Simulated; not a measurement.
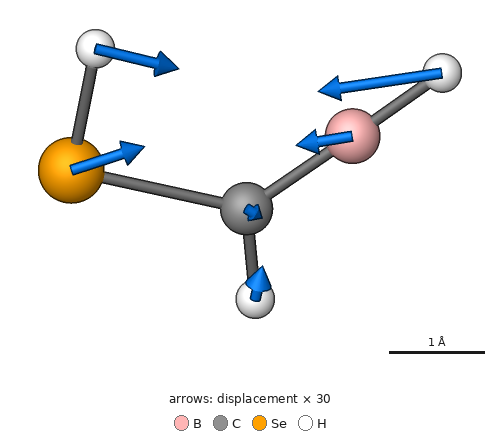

This is a relaxation of CH3BSe. The starting structure is drawn; blue arrows show the displacements, magnified 30 times. The two geometries are superimposed by the best rigid fit.

Style: ball-and-stick. Shown at a tilt.

All numbers below come from an electronic-structure code, RKS PBE0-D4/def2-TZVP. Set-up: force threshold 0.005 eV/Å; at most 200 steps.

Which element moves most?

Answer. Hydrogen: up to 0.044 Å, against 0.028 Å for selenium.

Describe the change and its energy.

Answer. The largest move after the best rigid fit is that of an H atom, 0.044 Å. By element the largest moves are H 0.044 Å, Se 0.028 Å, B 0.021 Å, C 0.007 Å. Among the contacts that change: B–H 1.195 → 1.174 Å, B–C 1.397 → 1.377 Å, C–H 1.103 → 1.085 Å, H–Se 1.486 → 1.469 Å. After 6 accepted moves (7 points after the start) the energy has fallen by 2.66 kJ/mol. The largest force component goes from 0.53 to 0.00094 eV/Å. The line search rejected the trial step at point 6 of the run, counted from 0.

The PBE0-D4/def2-TZVP run behind this (6 atoms in its input) took 22 s of wall time on 2 threads of Arm Neoverse V2. Launch command: `dft run in.yaml --threads 2 --pin off --events-out ev --progress --plain --max-ram 4352MiB`. The host was shared, and the program was a development build.
